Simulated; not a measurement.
```yaml
atoms:
  - { symbol: Si, position_ang: [-0.4104, -0.2117, -0.2236] }
  - { symbol: Si, position_ang: [2.1412, -0.7108, -0.0435] }
  - { symbol: Si, position_ang: [-0.7924, 1.4512, -1.8118] }
  - { symbol: Si, position_ang: [-1.4184, -0.3380, 1.8778] }
  - { symbol: O, position_ang: [-0.4558, -1.6743, -1.0187] }
  - { symbol: H, position_ang: [1.0595, 0.5463, 0.4164] }
  - { symbol: Cl, position_ang: [0.4540, 2.0645, 1.0644] }
  - { symbol: H, position_ang: [1.9645, -2.0091, 0.6484] }
  - { symbol: H, position_ang: [3.2303, 0.0709, 0.5921] }
  - { symbol: H, position_ang: [2.3676, -0.8737, -1.4962] }
  - { symbol: H, position_ang: [-1.7455, 2.4353, -1.2485] }
  - { symbol: H, position_ang: [0.4987, 2.0868, -2.1702] }
  - { symbol: H, position_ang: [-1.3822, 0.8289, -3.0307] }
  - { symbol: H, position_ang: [-0.3794, -0.3954, 2.9341] }
  - { symbol: H, position_ang: [-2.2039, -1.6105, 1.9337] }
  - { symbol: H, position_ang: [-2.3418, 0.8050, 2.0656] }
  - { symbol: H, position_ang: [-0.5860, -2.4653, -0.4893] }
```

A transition-state structure; geometry: PBE0-D4/def2-TZVP.

Level of theory: RKS PBE0-D4/def2-TZVPP.

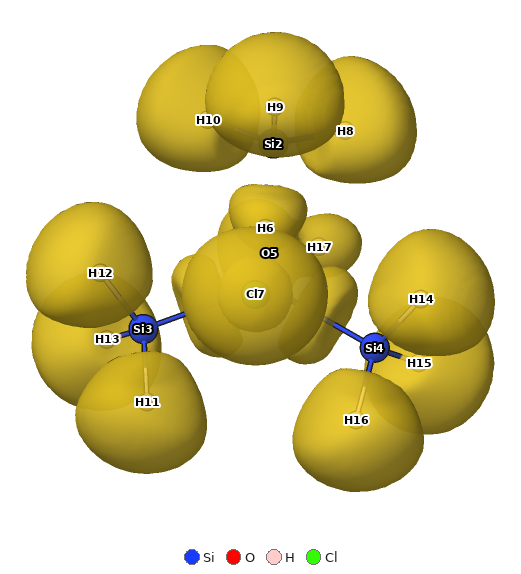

H₇OSi₃···H₃Si···H···Cl. Isosurface of the ELF at 0.75 (yellow), seen across its widest extent. Only the valence region is drawn (cores and ρ < 0.01 e/Å³ removed).

### Where are the electrons localised?

The ELF exceeds this value in two regions between bonded Si–Si atoms (shared pairs), nine regions around hydrogen nuclei, one region wrapped around Cl (its valence shell), one joined region spread over several atoms (H, O), in which their bonds and any lone pairs are merged and one joined region spread over several atoms (H, Si), in which their bonds and any lone pairs are merged. Along the contacts the grid gives the following. Si2···H6 (1.72 Å): the ELF climbs to about 1 towards the hydrogen, whose own shell it is. Cl7···H6 (1.76 Å): the ELF climbs to about 0.95 towards the hydrogen.

Run time: the PBE0-D4/def2-TZVPP run behind this (17 atoms in its input) took 2.5 s of wall time on one NVIDIA H100 GPU, with 4 threads of AMD EPYC 7R13. The command was `dft run in.yaml --threads 4 --pin off --events-out ev --progress --plain --max-ram 66560MiB --backend cuda --devices 0, --max-vram 37GiB`. The host and GPU were shared with other jobs. The program was a development build.
